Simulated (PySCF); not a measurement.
**C$_{2}$H$_{3}$F$_{3}$: NMR shielding calculation**

System: C$_{2}$H$_{3}$F$_{3}$, SMILES CC(F)(F)F.
Method: GIAO B3LYP/pcSseg-1 NMR shielding, non-relativistic, gas phase (PySCF 2.14.0).

The geometry comes from this level: GFN2-xTB, MD frame at 8100 fs, 600 K. Figures and captions count atoms from 1; the log counts them from 0 in places.

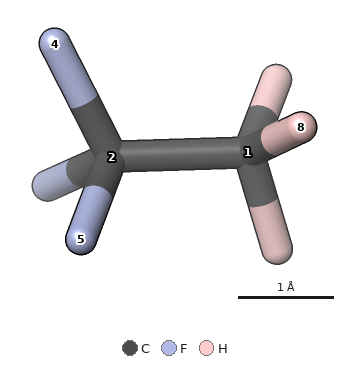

Fig. 1: The structure as given in the input (stick view, seen at a tilt; atoms are numbered from 1 in the order of the input). Bond lengths as drawn: C–C 1.44 Å, C–F 1.35 to 1.39 Å and C–H 1.04 to 1.11 Å.

Key numbers

```tsv
quantity	value
outcome	converged
total energy	−377.529546 hartree
HOMO	−10.88 eV
LUMO	1.20 eV
dipole moment	2.72 D
isotropic shielding, C	38.6 to 165.3 ppm
isotropic shielding, F	224.8 to 235.3 ppm
isotropic shielding, H	29.4 to 31.3 ppm
hardware	1 CPU thread, shared host
wall time	5.5 s
peak memory	0.48 GiB
```

Input file
```
{"job": {"kind": "nmr", "xc": "B3LYP", "basis": "pcSseg-1", "pop": false}, "charge": 0, "multiplicity": 1}
C     -3.828652     3.305227     1.496314
C     -2.859744     3.290168     0.429768
F     -3.062091     4.198301    -0.547969
F     -2.781708     2.107864    -0.295860
F     -1.614618     3.440015     0.954184
H     -3.781718     4.329493     1.931915
H     -4.770591     3.040415     1.151283
H     -3.693016     2.569121     2.275953
```

The first line tells a small driver script what to run in PySCF; the rest is the geometry in Å.

Launch command:
```bash
OMP_NUM_THREADS=1 python <driver script> task.json out
```

What the program printed
```
coarse grid: 7296 points
cycle   1  E = -377.3392774374  dE =  6.736e-01  |g| = 9.290e-01  |ddm| = 2.299e+00
cycle   2  E = -377.1541810037  dE =  1.851e-01  |g| = 1.479e+00  |ddm| = 1.092e+00
cycle   3  E = -377.4803088614  dE = -3.261e-01  |g| = 8.713e-02  |ddm| = 6.745e-01
cycle   4  E = -377.4816799648  dE = -1.371e-03  |g| = 3.910e-02  |ddm| = 7.602e-02
cycle   5  E = -377.4819909624  dE = -3.110e-04  |g| = 6.687e-03  |ddm| = 2.475e-02
cycle   6  E = -377.4819964301  dE = -5.468e-06  |g| = 2.777e-03  |ddm| = 4.554e-03
final grid: 73344 points
cycle   7  E = -377.5295344898  dE = -2.078e-05  |g| = 8.527e-03  |ddm| = 1.341e-02
cycle   8  E = -377.5295186586  dE =  1.583e-05  |g| = 1.347e-02  |ddm| = 1.093e-02
cycle   9  E = -377.5295458954  dE = -2.724e-05  |g| = 4.728e-04  |ddm| = 6.560e-03
cycle  10  E = -377.5295459329  dE = -3.743e-08  |g| = 2.039e-04  |ddm| = 3.882e-04
cycle  11  E = -377.5295459409  dE = -8.016e-09  |g| = 5.165e-05  |ddm| = 1.362e-04
cycle  12  E = -377.5295459412  dE = -3.288e-10  |g| = 1.666e-05  |ddm| = 3.085e-05
```

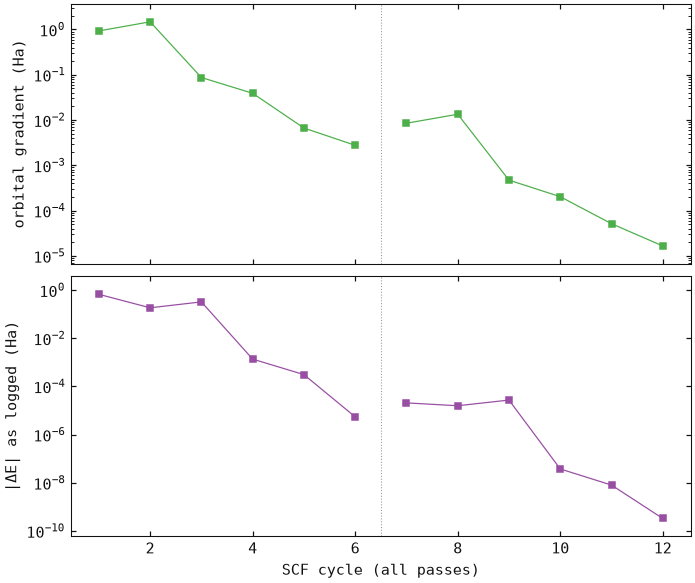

Fig. 2: Convergence of the self-consistent field: orbital gradient and size of the energy change against the SCF cycle. The dotted line marks the change from a coarse to the final integration grid. The first 6 cycles use a coarse grid, the final grid takes over at cycle 7, and the field converges after 12 cycles in all.

```
converged SCF energy = -377.5295459412

GIAO shielding tensors (ppm)
atom      isotropic    diamagn.    paramagn.     s11        s22        s33       span
  0 C      165.344     246.465     -81.121    150.047    154.748    191.237     41.190
  1 C       38.598     233.326    -194.729     29.687     39.889     46.216     16.529
  2 F      235.331     468.177    -232.847    138.458    237.277    330.257    191.799
  3 F      224.819     486.255    -261.435    111.251    211.305    351.901    240.650
  4 F      227.425     482.194    -254.769    124.840    224.550    332.883    208.043
  5 H       29.413      20.153       9.259     25.695     27.454     35.089      9.394
  6 H       31.303      24.922       6.380     27.546     29.261     37.101      9.554
  7 H       29.913      32.509      -2.596     26.413     27.707     35.620      9.206
```

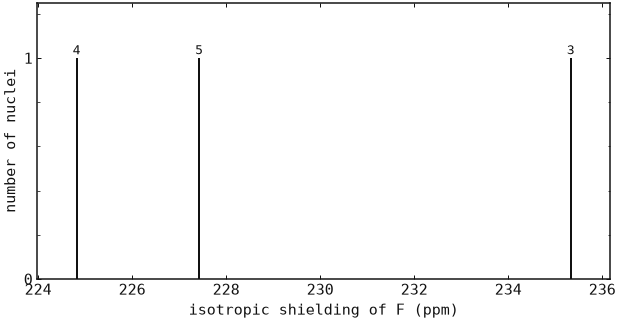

Fig. 3: Isotropic shieldings of the fluorine nuclei in this fixed geometry, labelled by atom number; shielding grows to the right, so chemical shift grows to the left. The least shielded is F4 (224.8 ppm), the most shielded F3 (235.3 ppm).

Hardware: one thread of Intel Xeon at 2.8 GHz. The machine was shared with other jobs.
